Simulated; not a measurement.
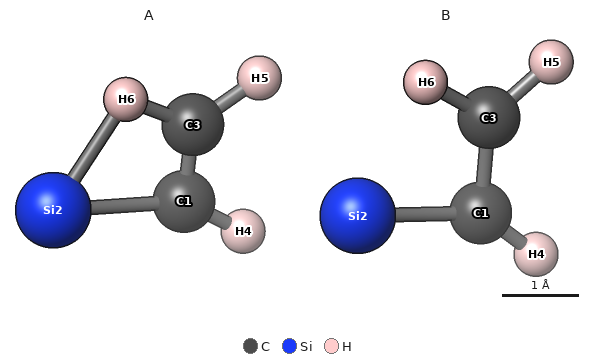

Two geometries of C2H3Si (charge +1), drawn at one scale. One is the start of a relaxation, the other its converged end. Style: ball-and-stick. Shown at a tilt.

Theory: RKS PBE-D4/def2-SVP. (force threshold 0.03 eV/Å; at most 250 steps)

**Which one is relaxed?**

Structure B is the relaxed one. It is one of the separated reactants of a reaction. The atom that moves furthest after the best rigid fit is H4 (0.33 Å). By element the largest moves are H 0.33 Å, C 0.16 Å, Si 0.15 Å. Some distances before and after: C1–C3 1.089 → 1.356 Å, Si2–H6 1.757 → 2.001 Å, C1–Si2 1.925 → 1.822 Å, C1–H4 1.046 → 1.099 Å. Among the angles between lasting bonds that change: H5–C3–H6 124.3° → 109.2°, C3–C1–H4 117.2° → 127.4°, C1–C3–H6 112.0° → 120.9°. The energy falls by 376.4 kJ/mol in 5 geometry steps. Largest force component: 23 eV/Å at the start, 0.012 eV/Å at the end.

Time and hardware: the run behind this (6 atoms in its input) needed 4.4 s of wall time on 2 threads of Arm Neoverse V2. Launch command: `dft run in.yaml --threads 2 --pin off --events-out ev --progress --plain --max-ram 4352MiB`. The host was shared, and the program was a development build.
